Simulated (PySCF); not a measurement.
## Geometry relaxation of CH12N2OSi3

CH12N2OSi3, computed with PBE0-D3(BJ)/def2-SVP geometry optimisation, gas phase (PySCF 2.14.0).

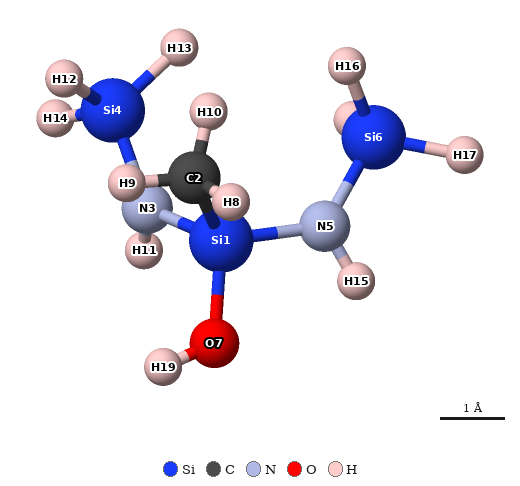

The starting structure (ball-and-stick view, seen at a tilt; atoms are numbered from 1 in the order of the input). Bond lengths as drawn: C–H 1.08 to 1.10 Å, C–Si 1.91 Å, H–N 1.01 to 1.03 Å, H–O 0.95 Å, H–Si 1.45 to 1.49 Å, N–Si 1.68 to 1.76 Å and O–Si 1.64 Å.

## Input
```
{"job": {"xc": "PBE0", "basis": "def2-SVP", "d3": "d3bj", "grid": 2, "kind": "geom", "shake": 0.01}, "charge": 0, "multiplicity": 1}
Si     0.826127     0.588375    -0.179397
C     -0.111677     0.927968    -1.810847
N     -0.283981     1.032163     1.112383
Si    -1.919926     0.702625     1.260361
N      1.390045    -1.020036    -0.116541
Si     0.496476    -2.475786     0.038922
O      2.203292     1.464084    -0.020132
H      0.575489     0.831656    -2.664378
H     -0.533989     1.935871    -1.819480
H     -0.920450     0.223135    -1.925653
H      0.204011     1.168501     2.007217
H     -2.636020     1.434469     0.205303
H     -2.296029    -0.719580     1.147574
H     -2.349265     1.217038     2.590254
H      2.375899    -1.085163     0.078503
H     -0.622954    -2.405427    -0.887556
H      1.444811    -3.537795    -0.304181
H     -0.022555    -2.691593     1.408059
H      2.159778     2.407310    -0.092208
```

The first line tells a small driver script what to run in PySCF; the rest is the geometry in Å.

Launch command:
```bash
OMP_NUM_THREADS=1 python <driver script> task.json out
```

## Log
```
step   0  E = -1097.62019160  max force = 0.048938
step   1  E = -1097.62857687  max force = 0.008456
step   2  E = -1097.62939375  max force = 0.003380
step   3  E = -1097.62978089  max force = 0.002400
step   4  E = -1097.63033517  max force = 0.006046
step   5  E = -1097.63076295  max force = 0.008877
step   6  E = -1097.63106375  max force = 0.005361
step   7  E = -1097.63124961  max force = 0.001407
step   8  E = -1097.63129012  max force = 0.001150
step   9  E = -1097.63136096  max force = 0.001130
step  10  E = -1097.63144438  max force = 0.001628
step  11  E = -1097.63151122  max force = 0.001404
step  12  E = -1097.63159245  max force = 0.000967
step  13  E = -1097.63165806  max force = 0.001377
step  14  E = -1097.63172190  max force = 0.001327
step  15  E = -1097.63177926  max force = 0.001222
step  16  E = -1097.63183148  max force = 0.000837
step  17  E = -1097.63186496  max force = 0.000749
step  18  E = -1097.63188979  max force = 0.000686
step  19  E = -1097.63190831  max force = 0.000824
step  20  E = -1097.63192963  max force = 0.000646
step  21  E = -1097.63194468  max force = 0.000548
step  22  E = -1097.63195316  max force = 0.000454
step  23  E = -1097.63195609  max force = 0.000294
optimisation converged
```

## Trajectory as extended XYZ (Å, eV, eV/Å), 12 of the 24 frames kept, from step=0 to step=23
```
19
Properties=species:S:1:pos:R:3:forces:R:3 step=0 energy=-29867.76674
Si    0.8261    0.5884   -0.1794   -1.4211   0.7021  -0.7765
C    -0.1117    0.9280   -1.8109    1.0872   0.1779   0.8654
N    -0.2840    1.0322    1.1124    2.5165   0.1004   0.1159
Si   -1.9199    0.7026    1.2604   -1.4943   0.1947   0.3513
N     1.3901   -1.0200   -0.1165    0.1671   0.1484   0.0354
Si    0.4965   -2.4758    0.0389    0.2814   0.0778   0.3256
O     2.2033    1.4641   -0.0201    0.7532  -0.3236   0.1539
H     0.5755    0.8317   -2.6644   -0.0216  -0.1014  -0.0094
H    -0.5340    1.9359   -1.8195   -0.1330   0.2455   0.0217
H    -0.9204    0.2231   -1.9257   -0.6007  -0.5229  -0.1981
H     0.2040    1.1685    2.0072   -0.1909  -0.1139  -0.3725
H    -2.6360    1.4345    0.2053   -0.4071   0.1515  -0.3518
H    -2.2960   -0.7196    1.1476   -0.1192  -0.4650  -0.0078
H    -2.3493    1.2170    2.5903   -0.1394  -0.0424   0.1217
H     2.3759   -1.0852    0.0785    0.4592  -0.0386   0.0613
H    -0.6230   -2.4054   -0.8876   -0.6513  -0.1074  -0.4451
H     1.4448   -3.5378   -0.3042    0.1765  -0.6087  -0.1208
H    -0.0226   -2.6916    1.4081   -0.1761  -0.1875   0.2840
H     2.1598    2.4073   -0.0922   -0.0865   0.7131  -0.0541
19
Properties=species:S:1:pos:R:3:forces:R:3 step=2 energy=-29868.01714
Si    0.8251    0.6035   -0.2206    0.0009   0.0169   0.0925
C    -0.1204    0.8246   -1.8082   -0.0234   0.0296  -0.0267
N    -0.2688    0.9927    1.0797    0.1342  -0.0211  -0.0134
Si   -1.9987    0.8580    1.1452   -0.1738  -0.0209  -0.0220
N     1.4875   -0.9925   -0.0768    0.0345   0.0021  -0.0052
Si    0.6348   -2.4924    0.1024   -0.0221  -0.0312   0.0222
O     2.1953    1.5456   -0.1084    0.0167  -0.0057  -0.0528
H     0.5514    0.6901   -2.6692    0.0039  -0.0090  -0.0007
H    -0.5810    1.8229   -1.8731    0.0077  -0.0062  -0.0154
H    -0.9282    0.0803   -1.8989    0.0052  -0.0062   0.0003
H     0.1810    1.0087    1.9931   -0.0174  -0.0322   0.0074
H    -2.6378    1.6688    0.0643    0.0225   0.0169  -0.0058
H    -2.5004   -0.5477    0.9805    0.0129   0.0229   0.0106
H    -2.4633    1.3601    2.4737    0.0201   0.0011   0.0023
H     2.4933   -1.0185    0.0689   -0.0053   0.0190  -0.0206
H    -0.5797   -2.4715   -0.7706   -0.0010   0.0217   0.0115
H     1.5261   -3.6184   -0.3123    0.0035   0.0036  -0.0032
H     0.1663   -2.7746    1.4985    0.0108  -0.0051   0.0046
H     2.0705    2.4957   -0.1741   -0.0299   0.0038   0.0144
19
Properties=species:S:1:pos:R:3:forces:R:3 step=4 energy=-29868.04276
Si    0.8163    0.5686   -0.2158   -0.0592   0.0084  -0.1640
C    -0.1434    0.8110   -1.7983    0.0581  -0.0363   0.0127
N    -0.2905    0.8813    1.0883   -0.1520  -0.2206   0.1039
Si   -2.0422    0.9219    1.0765    0.3109   0.1951  -0.0147
N     1.5340   -1.0080   -0.1282   -0.0831   0.0418   0.0953
Si    0.7138   -2.5054    0.1870    0.0612   0.0788  -0.0019
O     2.1558    1.5543   -0.1242    0.0341   0.0362   0.0107
H     0.5366    0.7025   -2.6568   -0.0006   0.0020  -0.0069
H    -0.6250    1.7986   -1.8577   -0.0058   0.0203   0.0014
H    -0.9283    0.0453   -1.9030   -0.0348  -0.0091  -0.0074
H     0.1181    0.7649    2.0149   -0.0423  -0.0010  -0.0327
H    -2.5007    1.9461    0.0902   -0.0729  -0.0181   0.0007
H    -2.6948   -0.3751    0.7194    0.0107  -0.0524  -0.0147
H    -2.4904    1.3125    2.4463   -0.0211  -0.0092   0.0071
H     2.5497   -1.0087   -0.1047    0.0118  -0.0069  -0.0108
H    -0.6329   -2.4409   -0.4575   -0.0134  -0.0208   0.0010
H     1.5109   -3.6300   -0.3891   -0.0255  -0.0317  -0.0082
H     0.4992   -2.7996    1.6407    0.0001  -0.0146   0.0184
H     1.9668    2.4961   -0.1337    0.0238   0.0382   0.0101
19
Properties=species:S:1:pos:R:3:forces:R:3 step=6 energy=-29868.06258
Si    0.7980    0.5417   -0.2410    0.0041   0.0311  -0.1362
C    -0.1556    0.8149   -1.8234    0.0445  -0.0395   0.0101
N    -0.3222    0.7465    1.0695   -0.2114  -0.1473   0.0525
Si   -2.0569    0.9827    1.0235    0.2757   0.0614   0.0314
N     1.5481   -1.0186   -0.1739   -0.0401   0.0346   0.0822
Si    0.7826   -2.5058    0.2906    0.0154   0.0586  -0.0138
O     2.1107    1.5669   -0.1330   -0.0373   0.0150   0.0298
H     0.5358    0.7370   -2.6766   -0.0070   0.0082  -0.0051
H    -0.6486    1.7982   -1.8703   -0.0019   0.0137   0.0104
H    -0.9279    0.0400   -1.9544   -0.0198   0.0063   0.0042
H     0.0403    0.4927    1.9867    0.0091   0.0428  -0.0161
H    -2.3866    2.1807    0.1934   -0.0478  -0.0042  -0.0041
H    -2.8143   -0.1794    0.4637   -0.0040  -0.0222  -0.0215
H    -2.5134    1.2097    2.4273   -0.0197   0.0013  -0.0015
H     2.5601   -1.0050   -0.2612    0.0164  -0.0279  -0.0126
H    -0.6528   -2.4295   -0.1175   -0.0026  -0.0268  -0.0070
H     1.4505   -3.6545   -0.3937   -0.0135  -0.0134  -0.0031
H     0.8169   -2.7835    1.7641    0.0026   0.0007   0.0084
H     1.8883    2.5007   -0.0796    0.0373   0.0075  -0.0079
19
Properties=species:S:1:pos:R:3:forces:R:3 step=8 energy=-29868.06874
Si    0.7979    0.5414   -0.2600    0.0213   0.0163   0.0241
C    -0.1509    0.8216   -1.8405   -0.0083   0.0068  -0.0073
N    -0.3279    0.7095    1.0538    0.0119  -0.0530  -0.0093
Si   -2.0476    0.9749    1.0259   -0.0592  -0.0050  -0.0156
N     1.5485   -1.0160   -0.1732    0.0268   0.0181   0.0102
Si    0.7795   -2.4932    0.3140   -0.0171  -0.0140   0.0104
O     2.1026    1.5748   -0.1341   -0.0209  -0.0127   0.0156
H     0.5363    0.7531   -2.6976   -0.0039  -0.0028  -0.0022
H    -0.6404    1.8081   -1.8738    0.0038  -0.0004   0.0018
H    -0.9296    0.0534   -1.9749    0.0020   0.0042   0.0044
H     0.0456    0.4609    1.9670    0.0203   0.0283   0.0098
H    -2.3948    2.1893    0.2249    0.0107   0.0051   0.0022
H    -2.8150   -0.1704    0.4383    0.0015   0.0109   0.0025
H    -2.5060    1.1725    2.4341    0.0060  -0.0003   0.0001
H     2.5599   -1.0156   -0.2710   -0.0025  -0.0106  -0.0247
H    -0.6579   -2.4343   -0.0896    0.0010   0.0021  -0.0025
H     1.4353   -3.6582   -0.3560    0.0093   0.0078   0.0022
H     0.8242   -2.7480    1.7921   -0.0032   0.0040  -0.0043
H     1.8936    2.5116   -0.0851    0.0005  -0.0050  -0.0173
19
Properties=species:S:1:pos:R:3:forces:R:3 step=10 energy=-29868.07294
Si    0.7947    0.5277   -0.2612   -0.0783  -0.0456   0.0228
C    -0.1600    0.8203   -1.8371    0.0050   0.0215   0.0094
N    -0.3455    0.6561    1.0462    0.0837  -0.0187  -0.0191
Si   -2.0535    0.9882    1.0182   -0.0233   0.0298   0.0025
N     1.5583   -1.0223   -0.1725   -0.0110  -0.0134   0.0034
Si    0.8009   -2.5007    0.3352   -0.0051   0.0195  -0.0097
O     2.0824    1.5761   -0.1252    0.0573   0.0116   0.0341
H     0.5143    0.7569   -2.7044    0.0032  -0.0082  -0.0017
H    -0.6419    1.8111   -1.8522   -0.0010   0.0012  -0.0124
H    -0.9480    0.0615   -1.9678    0.0003  -0.0086  -0.0025
H     0.0420    0.4468    1.9636   -0.0322   0.0066   0.0087
H    -2.3495    2.2404    0.2539   -0.0031   0.0005   0.0036
H    -2.8614   -0.1048    0.3904    0.0099  -0.0091  -0.0016
H    -2.5107    1.1647    2.4294    0.0024  -0.0084   0.0006
H     2.5636   -1.0337   -0.3156    0.0142   0.0132  -0.0279
H    -0.6342   -2.4737   -0.0788   -0.0037  -0.0030   0.0019
H     1.4823   -3.6616   -0.3163    0.0083   0.0026   0.0068
H     0.8426   -2.7318    1.8165   -0.0068   0.0010   0.0030
H     1.8767    2.5143   -0.1282   -0.0198   0.0073  -0.0219
19
Properties=species:S:1:pos:R:3:forces:R:3 step=13 energy=-29868.07875
Si    0.7809    0.5078   -0.2582    0.0183  -0.0029  -0.0228
C    -0.1662    0.8286   -1.8355   -0.0038   0.0049   0.0068
N    -0.3713    0.5614    1.0397   -0.0359   0.0708   0.0265
Si   -2.0572    1.0048    1.0144    0.0449  -0.0330   0.0050
N     1.5636   -1.0300   -0.1882   -0.0190  -0.0155  -0.0128
Si    0.8299   -2.4985    0.3829    0.0217   0.0057   0.0147
O     2.0444    1.5852   -0.0965   -0.0011   0.0089   0.0111
H     0.5066    0.7544   -2.7035    0.0065  -0.0005   0.0036
H    -0.6329    1.8270   -1.8527   -0.0012  -0.0026  -0.0019
H    -0.9655    0.0820   -1.9691    0.0015  -0.0005  -0.0030
H     0.0139    0.4033    1.9680    0.0039  -0.0233  -0.0078
H    -2.2781    2.3441    0.3814   -0.0072   0.0003   0.0024
H    -2.8931    0.0204    0.2597   -0.0049   0.0021  -0.0096
H    -2.5322    1.0587    2.4291   -0.0059  -0.0009  -0.0004
H     2.5465   -1.0564   -0.4423   -0.0120  -0.0055  -0.0031
H    -0.5911   -2.5690   -0.0738    0.0023  -0.0097  -0.0073
H     1.5916   -3.6569   -0.1771   -0.0040  -0.0059   0.0012
H     0.8284   -2.6403    1.8755   -0.0047   0.0045   0.0018
H     1.8347    2.5087   -0.2596    0.0006   0.0029  -0.0043
19
Properties=species:S:1:pos:R:3:forces:R:3 step=15 energy=-29868.08205
Si    0.7789    0.5161   -0.2674    0.0628   0.0141   0.0222
C    -0.1595    0.8612   -1.8442    0.0027  -0.0177  -0.0180
N    -0.3693    0.5499    1.0342   -0.0412   0.0488   0.0157
Si   -2.0588    0.9735    1.0167   -0.0153  -0.0377  -0.0159
N     1.5455   -1.0307   -0.2116    0.0082   0.0235  -0.0198
Si    0.8276   -2.4817    0.4210   -0.0074  -0.0111   0.0264
O     2.0450    1.5918   -0.0924   -0.0604  -0.0223  -0.0300
H     0.5216    0.7777   -2.7054   -0.0063   0.0111  -0.0023
H    -0.6148    1.8645   -1.8672    0.0015   0.0014   0.0134
H    -0.9643    0.1224   -1.9876    0.0028   0.0062   0.0022
H     0.0143    0.3747    1.9599    0.0245  -0.0084  -0.0050
H    -2.3025    2.3515    0.4815    0.0089   0.0022   0.0017
H    -2.8626    0.0333    0.1747   -0.0023   0.0097   0.0021
H    -2.5563    0.9146    2.4234   -0.0006  -0.0011  -0.0007
H     2.5150   -1.0725   -0.5103   -0.0026  -0.0209  -0.0011
H    -0.5772   -2.6311   -0.0678    0.0034  -0.0001  -0.0039
H     1.6378   -3.6469   -0.0497    0.0034   0.0052  -0.0014
H     0.7841   -2.5348    1.9188    0.0017   0.0026  -0.0037
H     1.8485    2.5019   -0.3322    0.0162  -0.0057   0.0181
19
Properties=species:S:1:pos:R:3:forces:R:3 step=17 energy=-29868.08438
Si    0.7848    0.5257   -0.2821    0.0060  -0.0109   0.0196
C    -0.1554    0.8992   -1.8515    0.0123  -0.0083  -0.0112
N    -0.3598    0.5569    1.0246    0.0250  -0.0142  -0.0206
Si   -2.0615    0.9211    1.0011   -0.0385   0.0051   0.0001
N     1.5290   -1.0328   -0.2381    0.0053   0.0148   0.0025
Si    0.8186   -2.4567    0.4632   -0.0088  -0.0017   0.0030
O     2.0589    1.5874   -0.1008   -0.0058  -0.0110  -0.0184
H     0.5213    0.8277   -2.7172   -0.0058   0.0081  -0.0028
H    -0.6029    1.9063   -1.8527   -0.0020   0.0019   0.0072
H    -0.9664    0.1696   -2.0045    0.0001   0.0006  -0.0001
H     0.0278    0.3568    1.9437   -0.0057   0.0183   0.0059
H    -2.3436    2.3127    0.5229    0.0045   0.0001   0.0016
H    -2.8228   -0.0047    0.1055    0.0032  -0.0012   0.0039
H    -2.5770    0.7844    2.3958    0.0010  -0.0024   0.0001
H     2.4887   -1.0997   -0.5621    0.0026  -0.0062  -0.0104
H    -0.5831   -2.6498   -0.0194   -0.0003   0.0033   0.0026
H     1.6423   -3.6338    0.0494    0.0056   0.0042   0.0013
H     0.7733   -2.4350    1.9615    0.0012  -0.0019  -0.0006
H     1.8808    2.4998   -0.3450    0.0001   0.0014   0.0163
19
Properties=species:S:1:pos:R:3:forces:R:3 step=19 energy=-29868.08557
Si    0.7897    0.5267   -0.2925   -0.0345  -0.0092  -0.0113
C    -0.1527    0.9191   -1.8564    0.0032   0.0101   0.0068
N    -0.3570    0.5604    1.0130    0.0183  -0.0237  -0.0073
Si   -2.0674    0.8883    0.9847    0.0063   0.0107   0.0086
N     1.5234   -1.0363   -0.2541   -0.0074  -0.0159   0.0135
Si    0.8177   -2.4432    0.4871    0.0070   0.0103  -0.0067
O     2.0681    1.5790   -0.1044    0.0424   0.0078   0.0056
H     0.5163    0.8676   -2.7291    0.0043  -0.0024   0.0012
H    -0.5998    1.9265   -1.8317   -0.0029  -0.0028  -0.0051
H    -0.9661    0.1942   -2.0173    0.0011  -0.0052  -0.0038
H     0.0323    0.3739    1.9344   -0.0127   0.0170   0.0034
H    -2.3738    2.2741    0.5052   -0.0053  -0.0018   0.0004
H    -2.8074   -0.0543    0.0895    0.0020  -0.0037  -0.0029
H    -2.5817    0.7417    2.3788   -0.0009   0.0000   0.0006
H     2.4750   -1.1199   -0.5976   -0.0023   0.0074  -0.0103
H    -0.5923   -2.6418    0.0321   -0.0009  -0.0021   0.0004
H     1.6348   -3.6279    0.0823   -0.0016  -0.0033   0.0011
H     0.7982   -2.3933    1.9852   -0.0006   0.0000   0.0010
H     1.8956    2.5005   -0.3149   -0.0155   0.0069   0.0048
19
Properties=species:S:1:pos:R:3:forces:R:3 step=21 energy=-29868.08656
Si    0.7905    0.5289   -0.3007   -0.0014   0.0084  -0.0078
C    -0.1469    0.9369   -1.8634   -0.0096   0.0071   0.0053
N    -0.3562    0.5595    1.0043   -0.0282   0.0043   0.0132
Si   -2.0734    0.8550    0.9715    0.0224  -0.0087   0.0025
N     1.5144   -1.0385   -0.2731   -0.0017  -0.0083   0.0000
Si    0.8229   -2.4293    0.5107    0.0048   0.0030   0.0019
O     2.0715    1.5774   -0.0993    0.0085  -0.0001   0.0045
H     0.5247    0.9011   -2.7349    0.0067  -0.0050   0.0029
H    -0.5988    1.9417   -1.8260    0.0002  -0.0030  -0.0068
H    -0.9566    0.2106   -2.0375    0.0041  -0.0028  -0.0014
H     0.0330    0.4096    1.9322    0.0099   0.0024  -0.0046
H    -2.4102    2.2324    0.4884   -0.0026   0.0004  -0.0003
H    -2.7888   -0.1074    0.0776   -0.0007   0.0020  -0.0030
H    -2.5857    0.7014    2.3656   -0.0024   0.0012  -0.0003
H     2.4497   -1.1366   -0.6554   -0.0021   0.0005  -0.0016
H    -0.5962   -2.6411    0.0910    0.0011  -0.0030  -0.0029
H     1.6339   -3.6209    0.1131   -0.0033  -0.0025  -0.0015
H     0.8349   -2.3494    2.0075    0.0009   0.0018  -0.0009
H     1.8904    2.5043   -0.2773   -0.0066   0.0021   0.0007
19
Properties=species:S:1:pos:R:3:forces:R:3 step=23 energy=-29868.08687
Si    0.7883    0.5340   -0.3026    0.0087   0.0020  -0.0002
C    -0.1427    0.9419   -1.8688   -0.0022  -0.0020  -0.0017
N    -0.3576    0.5608    1.0035   -0.0090   0.0048   0.0042
Si   -2.0772    0.8374    0.9699   -0.0013  -0.0034  -0.0025
N     1.5090   -1.0352   -0.2818    0.0036   0.0073  -0.0021
Si    0.8278   -2.4204    0.5205   -0.0037  -0.0039  -0.0003
O     2.0677    1.5838   -0.0930   -0.0151  -0.0028  -0.0023
H     0.5380    0.9072   -2.7334    0.0001  -0.0004  -0.0002
H    -0.6000    1.9443   -1.8381    0.0010   0.0001  -0.0004
H    -0.9459    0.2100   -2.0499    0.0007   0.0004   0.0014
H     0.0361    0.4251    1.9316    0.0069   0.0007   0.0006
H    -2.4310    2.2137    0.4951    0.0014   0.0005   0.0007
H    -2.7781   -0.1271    0.0669    0.0005   0.0008   0.0001
H    -2.5912    0.6699    2.3618   -0.0006  -0.0013  -0.0007
H     2.4350   -1.1390   -0.6846    0.0013  -0.0033   0.0020
H    -0.5940   -2.6427    0.1151    0.0008   0.0003   0.0002
H     1.6374   -3.6139    0.1259    0.0014   0.0013  -0.0004
H     0.8531   -2.3259    2.0162    0.0011   0.0002  -0.0004
H     1.8784    2.5115   -0.2598    0.0042  -0.0013   0.0020
```

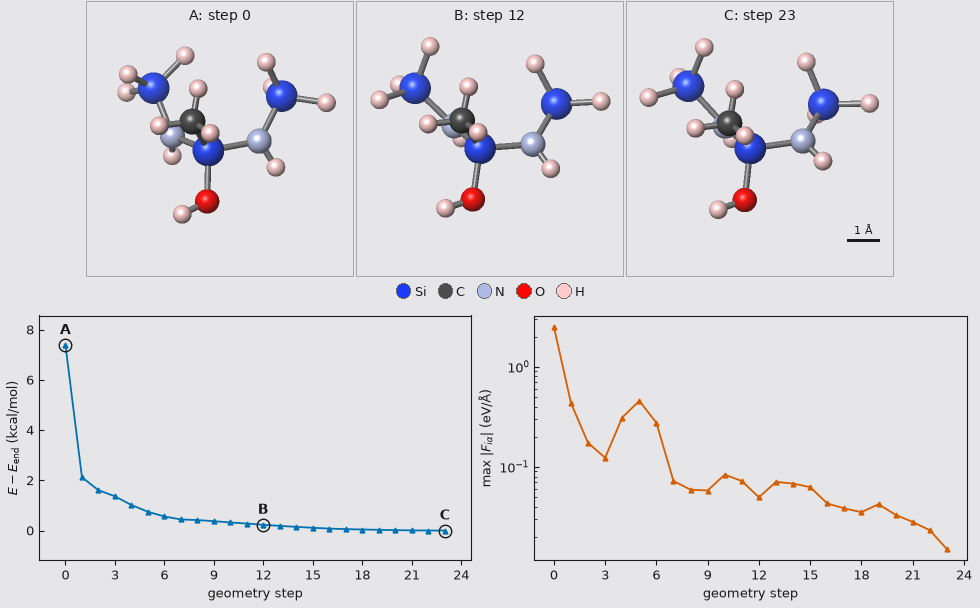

Frames of the relaxation (ball-and-stick view, seen at a tilt) above the curves, on which the letters mark them (steps are counted from 0).

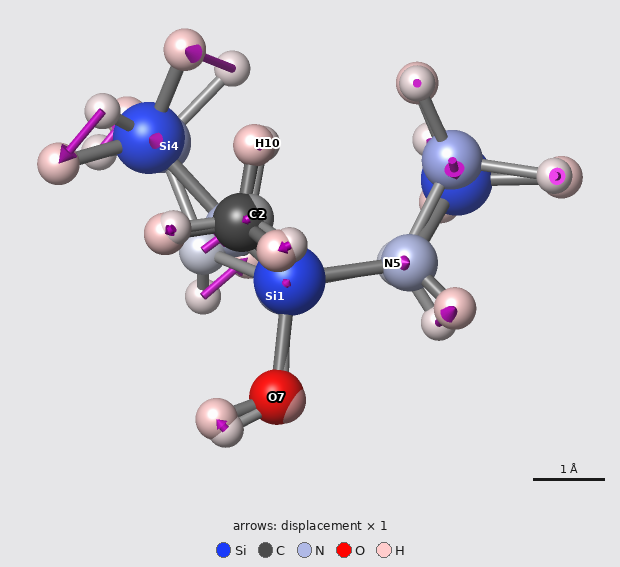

Start (faint) and end (solid) with the displacements as pink arrows, at true length (ball-and-stick view, seen at a tilt). The two geometries are laid on each other by the best rigid fit. The energy falls by 7.38 kcal/mol in 23 geometry steps. The largest force component goes from 2.5 to 0.015 eV/Å. The largest move after the best rigid fit is that of H13, 1.34 Å. By element the largest moves are H 1.34 Å, N 0.52 Å, Si 0.45 Å, C 0.11 Å, O 0.09 Å. Among the contacts that change: N3–Si4 1.675 → 1.742 Å, Si1–C2 1.912 → 1.867 Å, Si6–H16 1.455 → 1.495 Å, Si6–H17 1.465 → 1.495 Å. Among the angles that change: N3–Si1–N5 114.8° → 106.3°, Si1–N5–H15 113.1° → 118.0°, N3–Si1–O7 108.9° → 113.7°. (Atoms are counted from 1 in the order of the input.)

## Key numbers

- outcome: converged
- total energy: −1097.631956 hartree
- dipole moment: 1.52 D
- point group: C1
- hardware: 1 CPU thread, shared host
- wall time: 6.5 min
- peak memory: 0.84 GiB

Hardware: one thread of Arm Neoverse V2. The machine was shared with other jobs.
